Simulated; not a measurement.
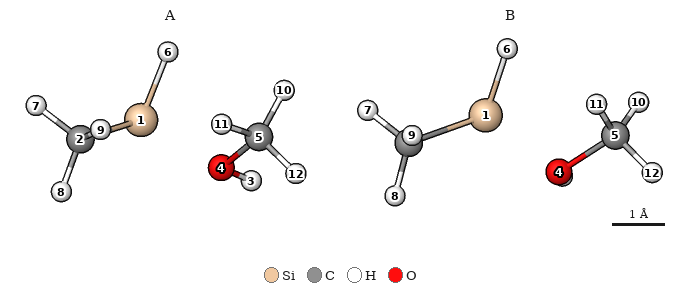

Two geometries of C₂H₈OSi (started from a transition state, displaced along its imaginary mode), drawn at one scale. One is the start of a relaxation, the other its converged end. Style: ball-and-stick. Shown face on.

The calculation used RKS PBE0-D4/def2-TZVP. Set-up: force threshold 0.005 eV/Å; at most 200 steps.

> Which one is relaxed?

Structure A is the relaxed one. The energy falls by 1.229 eV in 16 accepted moves (18 points after the start). The largest force component goes from 10 to 0.0032 eV/Å. The line search rejected the trial steps at points 4, 7 of the run. The atom that moves furthest after the best rigid fit is H11 (0.79 Å). By element the largest moves are H 0.79 Å, O 0.39 Å, Si 0.35 Å, C 0.33 Å. Near-neighbour distances that change, for instance: Si1–H3 1.919 → 2.467 Å, H3–O4 0.822 → 0.963 Å, O4–C5 1.469 → 1.434 Å, Si1–C2 1.881 → 1.912 Å. Bond angles that change, for instance: C2–Si1–H6 103.5° → 96.4°, O4–C5–H11 110.9° → 106.2°, H3–O4–C5 115.3° → 110.9°. Groups turn about O4–C5 by about 35°.

Time and hardware: the PBE0-D4/def2-TZVP run behind this (12 atoms in its input) took 40 s of wall time on 4 threads (processor not recorded). The program was a development build.
